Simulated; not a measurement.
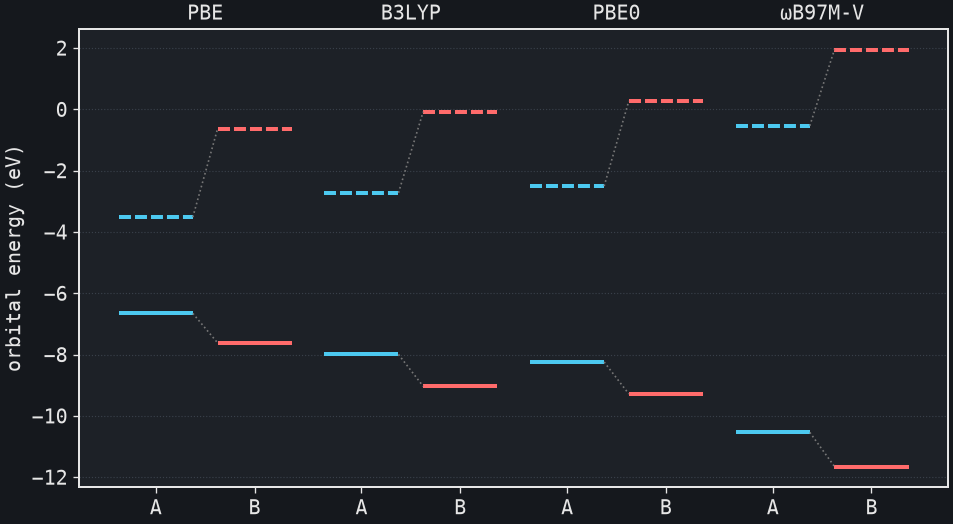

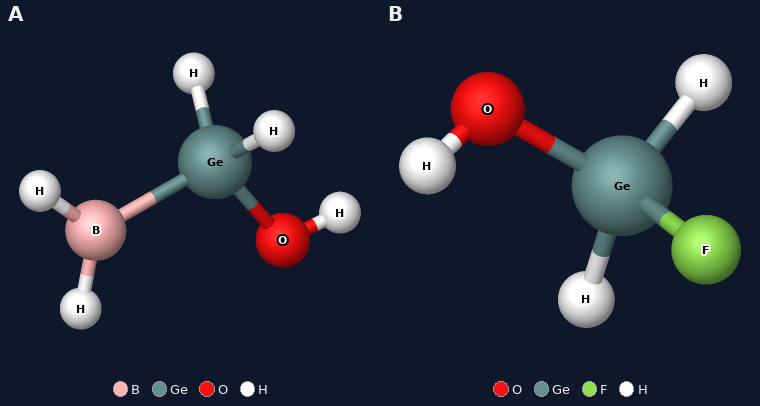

One change: A, BGeH₅O (SMILES [BH2][GeH2][OH]), becomes B, GeH₃OF (SMILES [OH][GeH2][F]). BH₂ on Ge is replaced by F. HOMO (solid) and LUMO (dashed) computed in def2-TZVPP at PBE0-D4/def2-TZVP geometries, both minima by their frequencies, gas phase. Empty levels above zero depend strongly on the basis.

### What does the change do to HOMO and LUMO?

PBE: the HOMO falls by 0.96 eV, the LUMO rises by 2.87 eV, and the separation goes from 3.14 to 6.97 eV. B3LYP: the HOMO falls by 1.04 eV, the LUMO rises by 2.64 eV, and the separation goes from 5.27 to 8.96 eV. PBE0: the HOMO falls by 1.04 eV, the LUMO rises by 2.78 eV, and the separation goes from 5.74 to 9.56 eV. ωB97M-V: the HOMO falls by 1.11 eV, the LUMO rises by 2.49 eV, and the separation goes from 10.00 to 13.60 eV.

### Do the functionals agree on the effect?

They agree on the direction for both levels; the HOMO shift lies between −1.11 and −0.96 eV and the LUMO shift between 2.49 and 2.87 eV, while the separations themselves differ by up to 6.9 eV between functionals.
